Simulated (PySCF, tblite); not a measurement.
# CILi: diradical character

Wanted: diradical character for CILi (`[Li][C]I`).

Programs: tblite 0.8.0 and PySCF 2.14.0, with routines of our own; each step states its level. All values are computed. Atoms count from 0.

### 1 The starting structure

3 atoms, charge 0, high-spin multiplicity 3; geometry from: distance geometry.

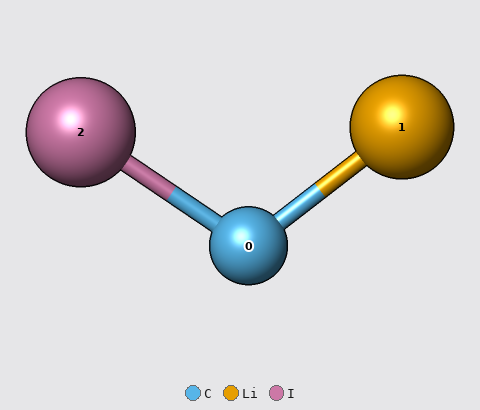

The starting geometry (carbon blue, lithium amber, iodine pink); sticks join atoms by distance alone.

### 2 Geometry optimisation with GFN2-xTB, multiplicity 3

What the job is given:

```
{"job": {"kind": "relax", "method": "GFN2-xTB"}, "charge": 0, "multiplicity": 3}
C     -0.046200     0.815300    -0.000000
Li    -1.667800    -0.424400    -0.000000
I      1.714100    -0.390900     0.000000
```

The run is started by

```sh
$ OMP_NUM_THREADS=1 python exch_run.py task.json out
```

This one command runs all jobs of the session in turn.

The program printed:

```text
step      E/eV     max force
  0    -164.34111    0.715
  1    -164.35546    0.669
  2    -164.40881    0.533
  3    -164.41547    0.263
  4    -164.41735    0.139
  5    -164.41820    0.053
  6    -164.41832    0.059
  7    -164.42088    0.192
  8    -164.42464    0.331
  9    -164.42857    0.398
 10    -164.43235    0.260
 11    -164.43540    0.020
 12    -164.43543    0.003
```

Along the way:

```csv
step,energy from step 0 (eV),largest force (eV/Å)
0,0.0000,0.7148
1,-0.0144,0.6689
2,-0.0677,0.5329
3,-0.0744,0.2634
4,-0.0762,0.1391
5,-0.0771,0.0526
6,-0.0772,0.0594
7,-0.0798,0.1923
8,-0.0835,0.3305
9,-0.0875,0.3980
10,-0.0912,0.2596
11,-0.0943,0.0199
12,-0.0943,0.0032
```

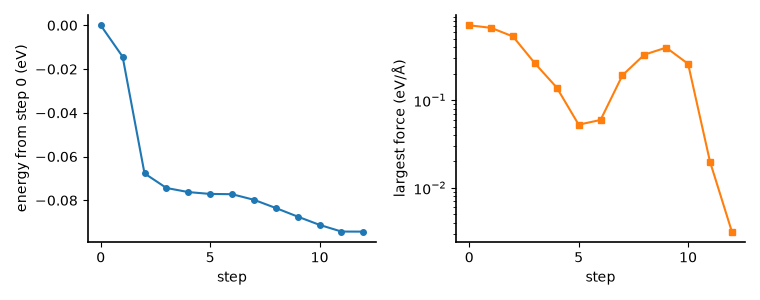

Energy and largest force along the relaxation.

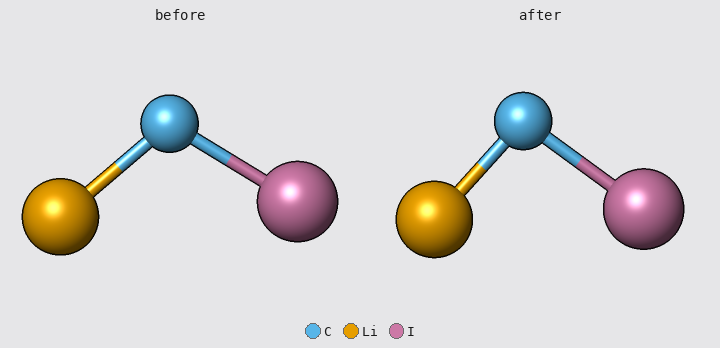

Before and after, at one scale.

Distances of close pairs at the start and the end, largest changes first:

```csv
bond,before (Å),after (Å),change (Å)
Li1–I2,3.382,2.982,-0.400
C0–Li1,2.041,1.886,-0.155
C0–I2,2.134,2.125,-0.009
```

Final coordinates:

```csv
atom,x (Å),y (Å),z (Å)
C0,-0.0954,0.8900,-0.0054
Li1,-1.4318,-0.4410,-0.0212
I2,1.5503,-0.4541,0.0016
```

### 3 Relaxing the molecule at PBE0-D3(BJ)/def2-SVP, multiplicity 3

What the job is given:

```
{"job": {"kind": "geom", "xc": "PBE0", "basis": "def2-SVP", "d3": "d3bj", "grid": 1, "mult": 3}, "charge": 0, "multiplicity": 3}
C     -0.046200     0.815300    -0.000000
Li    -1.667800    -0.424400    -0.000000
I      1.714100    -0.390900     0.000000
```

The program printed:

```text
step   0  E = -343.11016786  max force = 0.012405
step   1  E = -343.11234951  max force = 0.004679
step   2  E = -343.11255848  max force = 0.002344
step   3  E = -343.11264676  max force = 0.001547
step   4  E = -343.11417969  max force = 0.017952
step   5  E = -343.11513247  max force = 0.013812
step   6  E = -343.10903940  max force = 0.035414
step   7  E = -343.11762554  max force = 0.027360
step   8  E = -343.11699406  max force = 0.020813
step   9  E = -343.11860901  max force = 0.004177
step  10  E = -343.11920613  max force = 0.002955
step  11  E = -343.11932327  max force = 0.001873
step  12  E = -343.11933274  max force = 0.000285
optimisation converged
```

Run time: 28 s. Hardware: 1 thread of Arm Neoverse N1, shared host; peak memory 0.25 GiB.

Relaxation path: (the energy doesn't fall at every step)

```csv
step,energy from step 0 (eV),largest force component (eV/Å)
0,0.0000,0.6379
1,-0.0594,0.2406
2,-0.0651,0.1205
3,-0.0675,0.0795
4,-0.1092,0.9231
5,-0.1351,0.7102
6,0.0307,1.8211
7,-0.2029,1.4069
8,-0.1858,1.0702
9,-0.2297,0.2148
10,-0.2459,0.1520
11,-0.2491,0.0963
12,-0.2494,0.0147
```

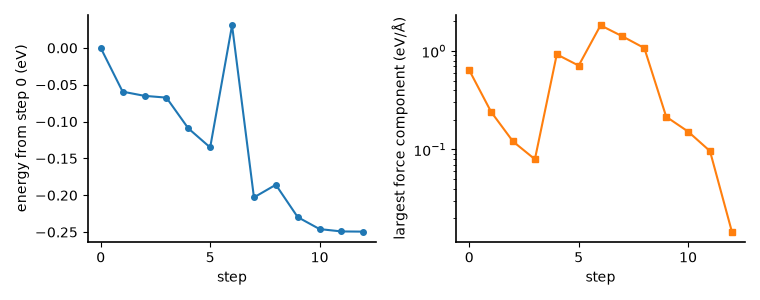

Energy and force, step by step.

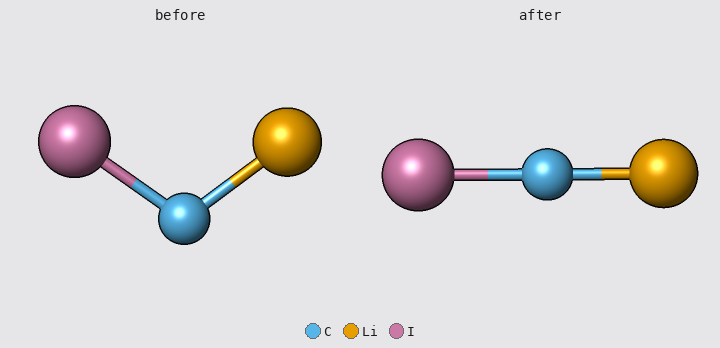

Before and after, at one scale.

Distances of close pairs at the start and the end, largest changes first:

```csv
bond,before (Å),after (Å),change (Å)
C0–Li1,2.041,1.848,-0.193
C0–I2,2.134,2.054,-0.080
```

The final coordinates are the input of the step that follows.

```csv
at the end point,value
point group (found at 0.08 Å tolerance),C∞v
dipole moment (D),n/a
⟨S²⟩,2.010
```

### 4 Optimising the geometry at PBE0-D3(BJ)/def2-SVP, multiplicity 1 (broken symmetry allowed)

What the job is given:

```
{"job": {"kind": "geom", "xc": "PBE0", "basis": "def2-SVP", "d3": "d3bj", "grid": 1, "mult": 1, "from_first": true, "bs": true}, "charge": 0, "multiplicity": 1}
C     -0.068606     0.000866     0.000000
Li    -1.916513    -0.036484     0.000000
I      1.985219     0.035617    -0.000000
```

The program printed:

```text
step   0  E = -343.10571686  max force = 0.003170
step   1  E = -343.10574979  max force = 0.001029
step   2  E = -343.10575213  max force = 0.000059
optimisation converged
```

Run time: 7 s. Hardware: 1 thread of Arm Neoverse N1, shared host; peak memory 0.25 GiB.

Step by step:

```csv
step,energy from step 0 (eV),largest force component (eV/Å)
0,0.0000,0.1630
1,-0.0009,0.0529
2,-0.0010,0.0030
```

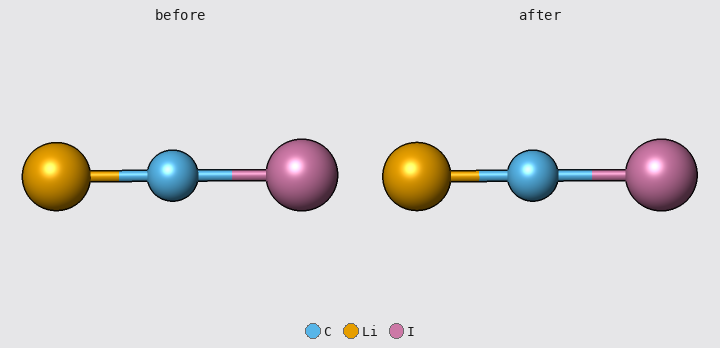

The geometry before (left) and after (right).

Close pairs (by a distance rule), those that changed most:

```csv
bond,before (Å),after (Å),change (Å)
C0–I2,2.054,2.044,-0.010
C0–Li1,1.848,1.844,-0.005
```

Where it ended (Å):

```csv
atom,x (Å),y (Å),z (Å)
C0,-0.06674,0.00078,0.00000
Li1,-1.90996,-0.03576,0.00000
I2,1.97680,0.03498,0.00000
```

```csv
at the end point,value
point group (found at 0.08 Å tolerance),C∞v
dipole moment (D),n/a
⟨S²⟩,1.004
```

### 5 Diradical character: CASSCF and SC-NEVPT2/def2-TZVP (2,2), geometry of multiplicity 3

What the job is given:

```
{"job": {"kind": "cas", "basis": "def2-TZVP", "active": "magnetic"}, "charge": 0, "high_spin_multiplicity": 3}
C     -0.068606     0.000866     0.000000
Li    -1.916513    -0.036484     0.000000
I      1.985219     0.035617    -0.000000
```

Level: CASSCF and SC-NEVPT2/def2-TZVP spin states, gas phase.

The program printed:

```text
start orbitals: natural orbitals of the high-spin HF determinant (converged)
active space: 2 electrons in 2 orbitals, 16 closed; orbitals optimised for multiplicities 3 1
macro   0  E = -341.8742898118  dE =  0.000e+00  |g| = 8.464e-02
macro   1  E = -341.8755045826  dE = -1.215e-03  |g| = 3.129e-02
macro   2  E = -341.8757586557  dE = -2.541e-04  |g| = 1.946e-02
macro   3  E = -341.8757991567  dE = -4.050e-05  |g| = 9.451e-03
macro   4  E = -341.8758050092  dE = -5.853e-06  |g| = 2.318e-03
macro   5  E = -341.8758052924  dE = -2.831e-07  |g| = 6.588e-04
macro   6  E = -341.8758053245  dE = -3.214e-08  |g| = 1.899e-04
CASSCF converged, mean energy = -341.8758053245
2S+1 = 3  root 0  E(CAS) = -341.89684537  E(NEVPT2) = -342.55130815  occupations 1.000 1.000
2S+1 = 1  root 0  E(CAS) = -341.85476528  E(NEVPT2) = -342.51430701  occupations 1.000 1.000
2S+1 = 1  root 1  E(CAS) = -341.85185791  E(NEVPT2) = -342.51365083  occupations 1.000 1.000
2S+1 = 1  root 2  E(CAS) = -341.80977783  E(NEVPT2) = -342.47694321  occupations 1.000 1.000
D(spin-spin) = 0.6001 cm-1, E/D = 0.000
```

Run time: 2.9 s. Hardware: 1 thread of Arm Neoverse N1, shared host; peak memory 0.28 GiB.

From this job:

```csv
quantity,value
J (CASSCF),4618 cm⁻¹
J (NEVPT2),4060 cm⁻¹
low less high spin (NEVPT2),23.2 kcal/mol
diradical index y0,1.00
```

Mulliken spin populations of the high-spin state:

```csv
atom,value (e)
C0,1.80
Li1,0.09
I2,0.11
```

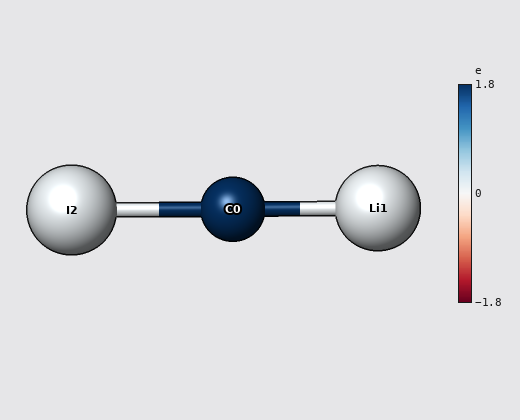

Mulliken spin populations of the high-spin state, as colours on the atoms.

### 6 Diradical character: CASSCF and SC-NEVPT2/def2-TZVP (4,4), geometry of multiplicity 3

What the job is given:

```
{"job": {"kind": "cas", "basis": "def2-TZVP", "active": "natural", "max": 6, "thr": 0.006, "orbitals": "average"}, "charge": 0, "high_spin_multiplicity": 3}
C     -0.068606     0.000866     0.000000
Li    -1.916513    -0.036484     0.000000
I      1.985219     0.035617    -0.000000
```

Method: CASSCF and SC-NEVPT2/def2-TZVP spin states, gas phase.

The program printed:

```text
start orbitals: natural orbitals of the high-spin HF determinant (converged)
active space: 4 electrons in 4 orbitals, 15 closed; orbitals optimised for multiplicities 3 1
macro   0  E = -341.8835480988  dE =  0.000e+00  |g| = 8.081e-02
macro   1  E = -341.8864102355  dE = -2.862e-03  |g| = 2.870e-02
macro   2  E = -341.8877281249  dE = -1.318e-03  |g| = 1.151e-01
macro   3  E = -341.8906348614  dE = -2.907e-03  |g| = 4.310e-02
macro   4  E = -341.8923717380  dE = -1.737e-03  |g| = 2.935e-02
macro   5  E = -341.8929249881  dE = -5.533e-04  |g| = 3.426e-02
macro   6  E = -341.8936188369  dE = -6.938e-04  |g| = 1.292e-02
macro   7  E = -341.8937380568  dE = -1.192e-04  |g| = 5.737e-03
macro   8  E = -341.8937529631  dE = -1.491e-05  |g| = 2.750e-03
macro   9  E = -341.8937562741  dE = -3.311e-06  |g| = 1.695e-03
macro  10  E = -341.8937570164  dE = -7.423e-07  |g| = 1.012e-03
macro  11  E = -341.8937571522  dE = -1.358e-07  |g| = 2.894e-04
macro  12  E = -341.8937571678  dE = -1.560e-08  |g| = 7.212e-05
CASSCF converged, mean energy = -341.8937571678
2S+1 = 3  root 0  E(CAS) = -341.91623769  E(NEVPT2) = -342.54997682  occupations 1.957 1.000 1.000 0.043
2S+1 = 3  root 1  E(CAS) = -341.67050064  E(NEVPT2) = -342.39690330  occupations 1.925 1.000 0.933 0.142
2S+1 = 1  root 0  E(CAS) = -341.87127665  E(NEVPT2) = -342.51408566  occupations 1.965 1.000 1.000 0.035
2S+1 = 1  root 1  E(CAS) = -341.86836292  E(NEVPT2) = -342.51308015  occupations 1.965 1.000 1.000 0.035
2S+1 = 1  root 2  E(CAS) = -341.82772994  E(NEVPT2) = -342.47779860  occupations 1.964 1.000 1.000 0.037
D(spin-spin) = 0.5835 cm-1, E/D = 0.000
```

It took 2 s on 1 thread of Arm Neoverse N1, shared host; peak memory 0.28 GiB.

In short:

```csv
quantity,value
J (CASSCF),4934 cm⁻¹
J (NEVPT2),3939 cm⁻¹
low less high spin (NEVPT2),22.5 kcal/mol
diradical index y0,1.00
```

### 7 Diradical character: HF/def2-TZVP, geometry of multiplicity 3

What the job is given:

```
{"job": {"kind": "bs", "xc": "HF", "basis": "def2-TZVP", "rks": true, "grid": 1}, "charge": 0, "high_spin_multiplicity": 3}
C     -0.068606     0.000866     0.000000
Li    -1.916513    -0.036484     0.000000
I      1.985219     0.035617    -0.000000
```

Method: HF/def2-TZVP high-spin, broken-symmetry and restricted single points, gas phase.

The program printed:

```text
high-spin state, multiplicity 3
final grid: 36104 points
cycle   1  E = -340.5201958163  dE = -4.182e+01  |g| = 2.070e+00  |ddm| = 1.377e+01
cycle   2  E = -339.1711160459  dE =  1.349e+00  |g| = 1.766e+00  |ddm| = 4.319e+00
cycle   3  E = -341.6731966092  dE = -2.502e+00  |g| = 5.165e-01  |ddm| = 2.663e+00
cycle   4  E = -341.8873195806  dE = -2.141e-01  |g| = 1.488e-01  |ddm| = 8.086e-01
cycle   5  E = -341.9028427096  dE = -1.552e-02  |g| = 6.289e-02  |ddm| = 2.238e-01
cycle   6  E = -341.9057852019  dE = -2.942e-03  |g| = 1.821e-02  |ddm| = 8.517e-02
cycle   7  E = -341.9063914501  dE = -6.062e-04  |g| = 8.029e-03  |ddm| = 4.123e-02
cycle   8  E = -341.9065330501  dE = -1.416e-04  |g| = 3.889e-03  |ddm| = 1.840e-02
cycle   9  E = -341.9065791074  dE = -4.606e-05  |g| = 1.952e-03  |ddm| = 1.205e-02
cycle  10  E = -341.9065940611  dE = -1.495e-05  |g| = 1.040e-03  |ddm| = 8.011e-03
cycle  11  E = -341.9065993028  dE = -5.242e-06  |g| = 4.946e-04  |ddm| = 5.713e-03
cycle  12  E = -341.9066005120  dE = -1.209e-06  |g| = 1.571e-04  |ddm| = 3.296e-03
cycle  13  E = -341.9066006064  dE = -9.442e-08  |g| = 4.697e-05  |ddm| = 9.627e-04
cycle  14  E = -341.9066006120  dE = -5.614e-09  |g| = 1.654e-05  |ddm| = 1.618e-04
converged SCF energy = -341.9066006120

broken-symmetry state, M_S = 0, start: spins of the second site flipped
final grid: 18296 points
cycle   1  E = -341.8841310907  dE = -9.841e-03  |g| = 3.564e-02  |ddm| = 8.305e-02
cycle   2  E = -341.8851354366  dE = -1.004e-03  |g| = 1.227e-02  |ddm| = 2.846e-02
cycle   3  E = -341.8852770428  dE = -1.416e-04  |g| = 5.898e-03  |ddm| = 1.664e-02
cycle   4  E = -341.8852955441  dE = -1.850e-05  |g| = 1.419e-03  |ddm| = 4.433e-03
cycle   5  E = -341.8852986186  dE = -3.075e-06  |g| = 6.250e-04  |ddm| = 2.317e-03
cycle   6  E = -341.8852995024  dE = -8.837e-07  |g| = 1.626e-04  |ddm| = 1.573e-03
cycle   7  E = -341.8852995799  dE = -7.756e-08  |g| = 5.396e-05  |ddm| = 4.629e-04
cycle   8  E = -341.8852995856  dE = -5.675e-09  |g| = 1.853e-05  |ddm| = 1.163e-04
converged SCF energy = -341.8852995856

<S^2> high spin = 2.0391, broken symmetry = 1.0195
E(HS) - E(BS) = -4675.03 cm-1
J_noodleman = 4675.03 cm-1
J_unprojected = 2337.52 cm-1
J_yamaguchi = 4584.83 cm-1

restricted closed-shell singlet
final grid: 18296 points
cycle   1  E = -341.8349649316  dE = -6.948e-03  |g| = 3.783e-02  |ddm| = 1.566e-01
cycle   2  E = -341.8362399615  dE = -1.275e-03  |g| = 1.971e-02  |ddm| = 6.592e-02
cycle   3  E = -341.8365664985  dE = -3.265e-04  |g| = 1.271e-02  |ddm| = 3.519e-02
cycle   4  E = -341.8367034820  dE = -1.370e-04  |g| = 3.025e-03  |ddm| = 2.784e-02
cycle   5  E = -341.8367122914  dE = -8.809e-06  |g| = 7.588e-04  |ddm| = 8.230e-03
cycle   6  E = -341.8367128768  dE = -5.854e-07  |g| = 2.274e-04  |ddm| = 1.935e-03
cycle   7  E = -341.8367129384  dE = -6.158e-08  |g| = 1.117e-04  |ddm| = 5.563e-04
cycle   8  E = -341.8367129528  dE = -1.439e-08  |g| = 3.788e-05  |ddm| = 2.925e-04
cycle   9  E = -341.8367129552  dE = -2.359e-09  |g| = 8.007e-06  |ddm| = 1.505e-04
converged SCF energy = -341.8367129552
```

It took 1.8 s on 1 thread of Arm Neoverse N1, shared host; peak memory 0.28 GiB.

In short:

```csv
quantity,value
J (Yamaguchi),4585 cm⁻¹
"low less high spin, projected",26.7 kcal/mol
closed shell less high spin (no spin gap: the broken-symmetry state lies far lower),43.9 kcal/mol
```

### 8 Diradical character: M06-2X/def2-TZVP, geometry of multiplicity 3

What the job is given:

```
{"job": {"kind": "bs", "xc": "M06-2X", "basis": "def2-TZVP", "rks": true, "grid": 2}, "charge": 0, "high_spin_multiplicity": 3}
C     -0.068606     0.000866     0.000000
Li    -1.916513    -0.036484     0.000000
I      1.985219     0.035617    -0.000000
```

Method: M06-2X/def2-TZVP high-spin, broken-symmetry and restricted single points, gas phase.

The program printed:

```text
high-spin state, multiplicity 3
final grid: 36104 points
cycle   1  E = -343.1330979665  dE = -1.180e-02  |g| = 3.137e-02  |ddm| = 2.558e-01
cycle   2  E = -343.1340928936  dE = -9.949e-04  |g| = 2.345e-02  |ddm| = 6.326e-02
cycle   3  E = -343.1344150182  dE = -3.221e-04  |g| = 1.234e-02  |ddm| = 2.616e-02
cycle   4  E = -343.1345772017  dE = -1.622e-04  |g| = 2.947e-03  |ddm| = 2.213e-02
cycle   5  E = -343.1345919743  dE = -1.477e-05  |g| = 1.161e-03  |ddm| = 7.090e-03
cycle   6  E = -343.1345937603  dE = -1.786e-06  |g| = 3.726e-04  |ddm| = 2.775e-03
cycle   7  E = -343.1345939618  dE = -2.015e-07  |g| = 1.030e-04  |ddm| = 1.050e-03
cycle   8  E = -343.1345939882  dE = -2.638e-08  |g| = 5.645e-05  |ddm| = 4.063e-04
cycle   9  E = -343.1345939931  dE = -4.874e-09  |g| = 2.073e-05  |ddm| = 1.614e-04
converged SCF energy = -343.1345939931

broken-symmetry state, M_S = 0, start: spins of the second site flipped
final grid: 36104 points
cycle   1  E = -343.1150383704  dE = -2.286e-03  |g| = 1.208e-02  |ddm| = 7.001e-02
cycle   2  E = -343.1151940625  dE = -1.557e-04  |g| = 6.049e-03  |ddm| = 2.408e-02
cycle   3  E = -343.1152146905  dE = -2.063e-05  |g| = 4.877e-03  |ddm| = 9.671e-03
cycle   4  E = -343.1152295525  dE = -1.486e-05  |g| = 1.599e-03  |ddm| = 5.416e-03
cycle   5  E = -343.1152311539  dE = -1.601e-06  |g| = 3.235e-04  |ddm| = 2.255e-03
cycle   6  E = -343.1152314440  dE = -2.901e-07  |g| = 8.844e-05  |ddm| = 1.318e-03
cycle   7  E = -343.1152314558  dE = -1.176e-08  |g| = 2.495e-05  |ddm| = 2.012e-04
cycle   8  E = -343.1152314567  dE = -9.692e-10  |g| = 1.454e-05  |ddm| = 5.220e-05
converged SCF energy = -343.1152314567

<S^2> high spin = 2.0162, broken symmetry = 1.0038
E(HS) - E(BS) = -4249.59 cm-1
J_noodleman = 4249.59 cm-1
J_unprojected = 2124.79 cm-1
J_yamaguchi = 4197.16 cm-1

restricted closed-shell singlet
final grid: 36104 points
cycle   1  E = -343.0908799075  dE = -5.745e-03  |g| = 3.156e-02  |ddm| = 1.682e-01
cycle   2  E = -343.0913229944  dE = -4.431e-04  |g| = 2.683e-02  |ddm| = 7.006e-02
cycle   3  E = -343.0915363867  dE = -2.134e-04  |g| = 1.263e-02  |ddm| = 3.133e-02
cycle   4  E = -343.0916023469  dE = -6.596e-05  |g| = 4.612e-03  |ddm| = 1.613e-02
cycle   5  E = -343.0916152686  dE = -1.292e-05  |g| = 7.755e-04  |ddm| = 1.163e-02
cycle   6  E = -343.0916158342  dE = -5.656e-07  |g| = 1.908e-04  |ddm| = 2.487e-03
cycle   7  E = -343.0916158754  dE = -4.117e-08  |g| = 4.079e-05  |ddm| = 6.080e-04
cycle   8  E = -343.0916158768  dE = -1.383e-09  |g| = 1.492e-05  |ddm| = 1.174e-04
converged SCF energy = -343.0916158768
```

It took 13 s on 1 thread of Arm Neoverse N1, shared host; peak memory 0.35 GiB.

Key values:

```csv
quantity,value
J (Yamaguchi),4197 cm⁻¹
"low less high spin, projected",24.2 kcal/mol
closed shell less high spin (no spin gap: the broken-symmetry state lies far lower),27.0 kcal/mol
```

(Part 1 of 3 ends here.)
